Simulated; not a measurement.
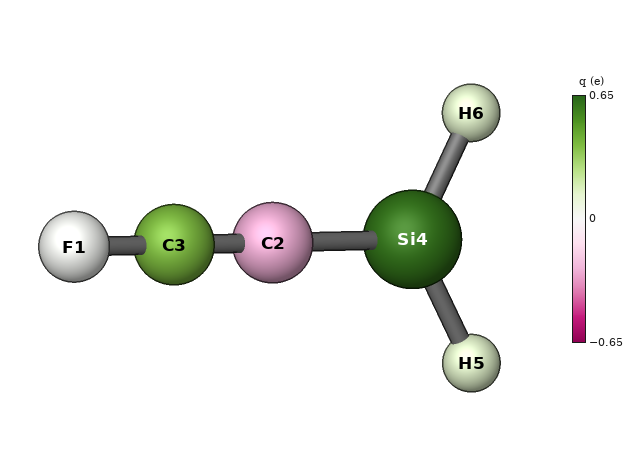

Atoms are coloured by their Mulliken charges. Charge +1, singlet. The geometry was computed by an optimisation with PBE0-D4/def2-TZVP. No frequency run is at hand to confirm it as a minimum. Properties computed with RKS PBE0-D4/def2-TZVP.

Which atom carries the highest charge (most positive or least negative)?

Answer. Si4 (0.60 e).

And the lowest?

Answer. C2 (−0.27 e).

List the Mulliken charges.

```tsv
atom	value (e)
F1	0.01
C2	−0.27
C3	0.39
Si4	0.60
H5	0.13
H6	0.13
```

Mulliken values depend strongly on the basis set and can even reverse the polarity of a bond.

The PBE0-D4/def2-TZVP run behind this (6 atoms in its input) needed 9.5 s on 2 threads of Arm Neoverse V2. The host was shared with other jobs. The program was a development build.
